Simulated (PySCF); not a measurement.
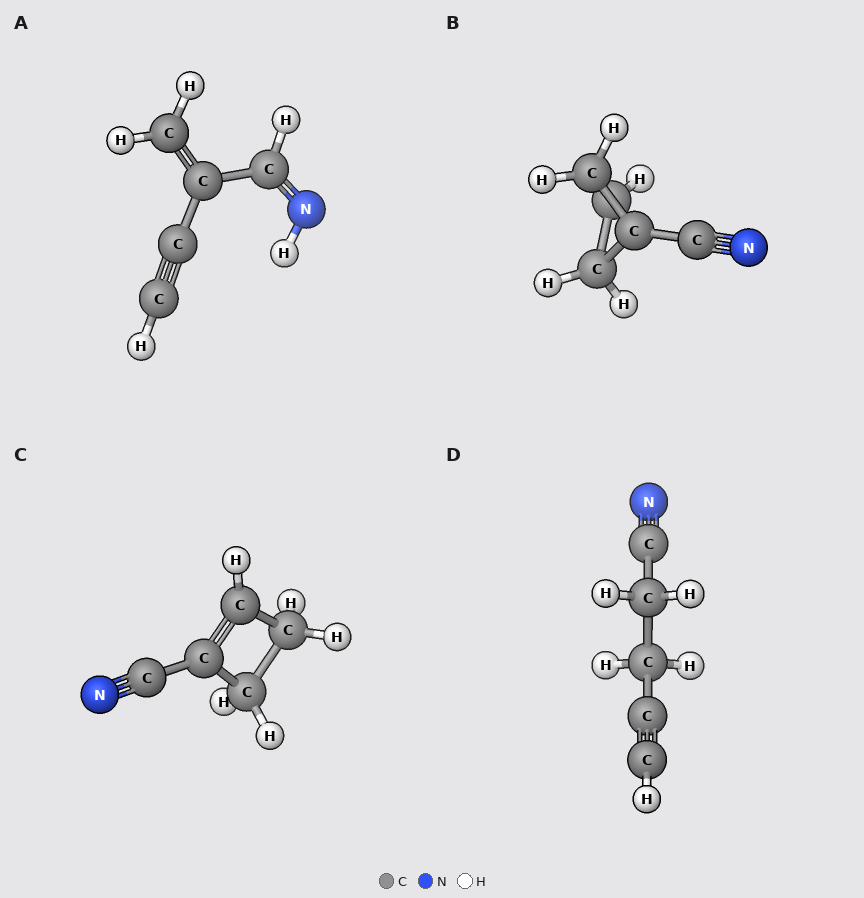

4 stationary structures of one formula. Geometries: PBE0-D3(BJ)/def2-SVP. Electronic energies: PBE0-D3(BJ)/def2-SVP (PySCF 2.14.0), without zero-point energy. No frequency run is at hand to confirm each as a minimum. Each is one conformer, not always the lowest.

How are they related?

They are constitutional isomers of C5H5N: A `[H]/N=C\C(=C)C#C`, B `N#C[C@]12C[C@H]1C2`, C `N#CC1=CCC1`, D `C#CCCC#N`.

Rank them by energy, lowest first.

C is lowest; B lies 49.8 kJ/mol above it, D lies 66.1 kJ/mol above it, A lies 123.1 kJ/mol above it.

Run times: 4 timed runs behind this (PBE0-D3(BJ)/def2-SVP geometry optimisation; inputs of 11 atoms) needed 9.2 to 34 s of wall time each, on one thread (processor not recorded).
